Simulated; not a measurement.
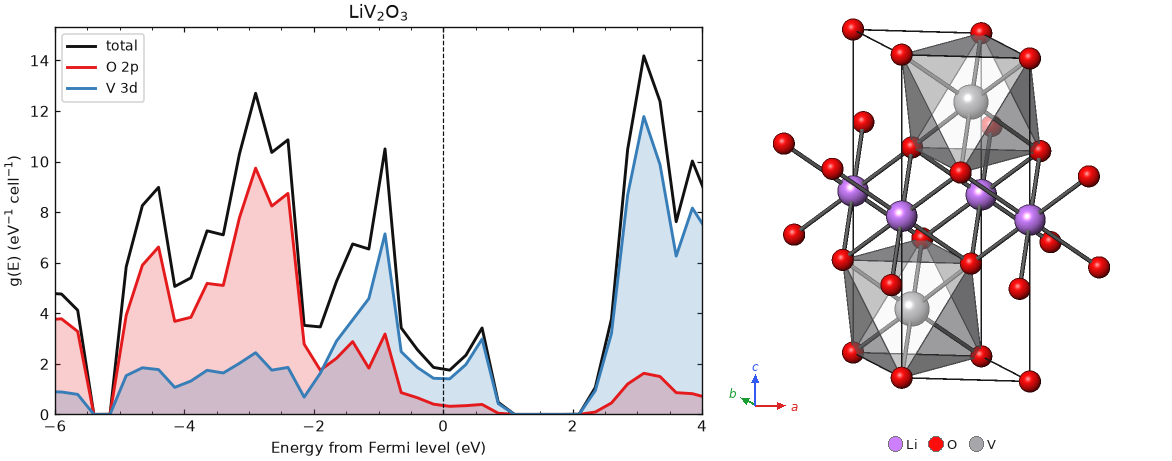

Density of states, beside the structure. Energies are counted from the Fermi level. The partial curves are projected on Löwdin-orthogonalised atomic shells.

Structure: LiV₂O₃, space group P-3m1, 12 atoms in the cell.

Level of theory: DFT with PBE, PAW plane waves, Ueff = 3.53 eV on V d, spin-polarised, 6×4×4 k mesh, 420 eV cutoff, Fermi-Dirac smearing of 0.1 eV.

Q: What is the density of states at the Fermi level?

A: It is a metal. The density of states at the Fermi level is about 1.8 per eV and cell (mean within 0.25 eV), or 0.15 per atom.

Q: What carries the states at the Fermi level?

A: By projected weight, the states within 0.3 eV of the Fermi level are V 3d (80 %) and O 2p (20 %).

This magnetic state lies 7 meV an atom above the lowest one found. The structure was built from a prototype or by substitution, so it need not be a known phase. The atoms aren't at rest in this cell (largest force 3.7 eV/Å), so the relaxed material can differ.

The run behind this (12 atoms in its input) took 1.7 min (wall time) on 2 threads (processor not recorded). The program was a development build.
